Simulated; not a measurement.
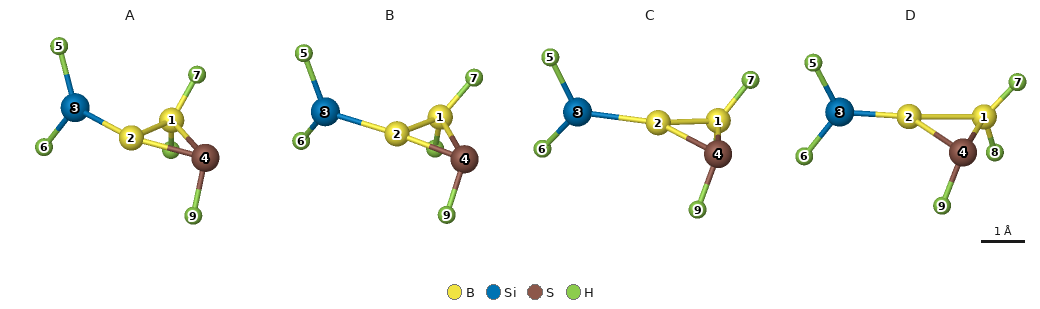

4 geometries from one relaxation of B$_{2}$SiH$_{5}$S (charge +1), in shuffled order. The picture is a ball-and-stick view, seen at a tilt.

These are results of RKS PBE-D4/def2-SVP, not measurements. Set-up: force threshold 0.03 eV/Å; at most 250 steps.

Q: Put them in the order of the run, from the start to the converged end.

A: D, C, B, A. They are steps 0, 4, 8, 22, at +56.1 kcal/mol, +4.34 kcal/mol, +1.48 kcal/mol relative to the last. B2 moves most after the best rigid fit: 1.07 Å. By element the largest moves are B 1.07 Å, H 1.03 Å, S 0.54 Å, Si 0.44 Å. Some distances before and after: B1–Si3 3.502 → 2.297 Å, B1–S4 2.283 → 2.022 Å, B2–Si3 1.624 → 1.864 Å, B1–B2 1.960 → 1.793 Å. Bond angles that change, for instance: B1–B2–Si3 155.4° → 77.8°, Si3–B2–S4 131.0° → 146.4°, H5–Si3–H6 118.8° → 122.5°. The energy falls by 56.1 kcal/mol in 20 accepted moves (22 points after the start). The largest force component goes from 9.7 to 0.0091 eV/Å. The line search rejected the trial steps at points 14, 17 of the run, counted from 0. Cost: 39 s on 2 threads of Intel Xeon Platinum 8259CL @ 2.50GHz (shared host).
